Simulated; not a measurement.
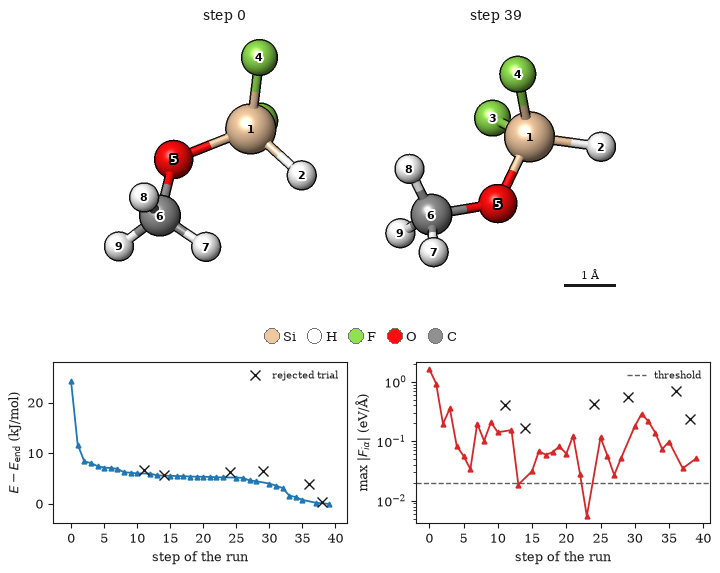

First and last geometry of a relaxation of CH$_{4}$F$_{2}$OSi, with the history of the run. Style: ball-and-stick. Shown from a free direction.

The run prepares the start of a later molecular dynamics calculation, from a guessed geometry.

All numbers below come from RHF/6-31G*.

Input file:
```yaml
crystal:
  periodic: [false, false, false]
  atoms:
    - { symbol: Si, position_ang: [0.0, 0.0, 0.0] }
    - { symbol: H, position_ang: [0.0, 0.0, 1.46] }
    - { symbol: F, position_ang: [1.4994, 0.0, -0.5295] }
    - { symbol: F, position_ang: [-0.7489, 1.2974, -0.5295] }
    - { symbol: O, position_ang: [-0.7913, -1.3709, -0.5594] }
    - { symbol: C, position_ang: [-1.5365, -2.2685, 0.2501] }
    - { symbol: H, position_ang: [-1.2251, -2.1576, 1.3097] }
    - { symbol: H, position_ang: [-2.6187, -2.04, 0.1571] }
    - { symbol: H, position_ang: [-1.349, -3.3106, -0.083] }
basis:
  gaussian: { orbitals: "6-31G*" }
hamiltonian:
  xc: hf
relax:
  f_tol: 0.02
  max_steps: 40
```

Run as
```bash
dft run input.yaml --threads 1 --pin off --max-ram 2048MiB --backend cpu --events-out ev --progress --plain --runs-dir out
```

Did the run converge, and what did it change?

Answer. The relaxation stopped without meeting its thresholds, so the last structure isn't shown to be converged. It used up its limit of 40 steps. O5 moves most after the best rigid fit: 1.42 Å. By element the largest moves are O 1.42 Å, H 1.10 Å, F 0.81 Å, Si 0.23 Å, C 0.02 Å. Among the contacts that change: Si1–O5 1.679 → 1.605 Å, C6–H7 1.110 → 1.081 Å, Si1–H2 1.460 → 1.451 Å, O5–C6 1.420 → 1.411 Å. Among the angles between lasting bonds that change: F3–Si1–F4 109.5° → 105.2°, Si1–O5–C6 125.0° → 128.9°. Among other motions, groups turn about Si1–O5 by about 165°, O5–C6 by about 130°. Over 33 accepted moves (39 points after the start) the energy falls by 24.2 kJ/mol. The largest force component goes from 1.6 to 0.052 eV/Å. The line search rejected the trial steps at points 11, 14, 24, 29, 36, 38 of the run, counted from 0. The forces were under the threshold at step 13 (counted from 0), but the run went on from there.

Limits of the set-up: Hartree-Fock leaves out electron correlation.

Run time: the run behind this (9 atoms in its input) lasted 1.7 min of wall time on one thread of Intel Xeon Platinum 8259CL (Skylake/Cascade Lake), with a peak memory of 0.17 GiB. The host was shared, so the time is rough. The program was a development build.
